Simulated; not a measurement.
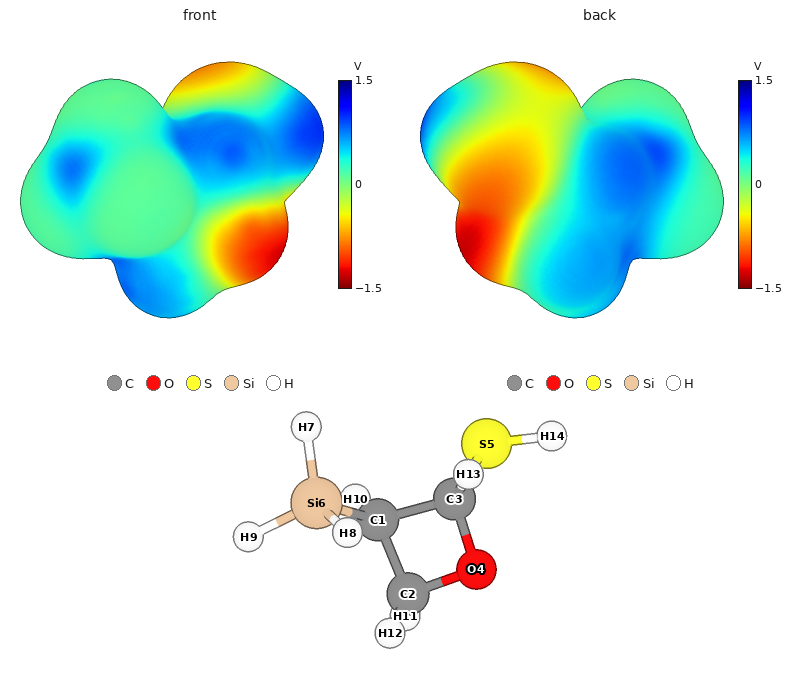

*C3H8OSSi. The molecular electrostatic potential painted on the density surface at 0.001 e/bohr³, seen from the front and from behind; the colour scale runs from red (negative) to blue (positive). The bare structure is drawn below in the same view.*

Geometry: B3LYP-D3(BJ)/def2-SVP.

The calculation used isolated molecule in a Gaussian basis; Kohn-Sham density functional theory, functional PBE0.

```xyz
14

C    -0.9214   -0.0764   -0.0596
C    -1.0209   -1.6172   -0.1786
C    -0.1567   -0.1950   -1.3997
O    -0.2027   -1.6164   -1.3587
S    -1.0729    0.5974   -2.7771
Si    0.0503    0.6303    1.4003
H     0.3195    2.0803    1.1800
H     1.3456   -0.1004    1.5181
H    -0.7273    0.4565    2.6617
H    -1.8887    0.4411   -0.1533
H    -2.0380   -2.0007   -0.3715
H    -0.5628   -2.2115    0.6316
H     0.8841    0.1675   -1.4305
H    -0.1656    0.3160   -3.7409
```

Question: Describe the electrostatic potential map.

Answer: The most negative region (about −1.3 V) lies over O4, the most positive (about +0.9 V) over Si6 and H14. O4 is a likely acceptor of a hydrogen bond.

Run time: the run behind this (14 atoms in its input) took 6 s of wall time on 2 threads of Intel Xeon 6975P-C (Granite Rapids). Launch command: `dft run input.yaml --threads 2 --pin off --max-ram 5220MiB --events-out events.jsonl --progress --plain --runs-dir runs`. The host was shared, and the program was a development build.
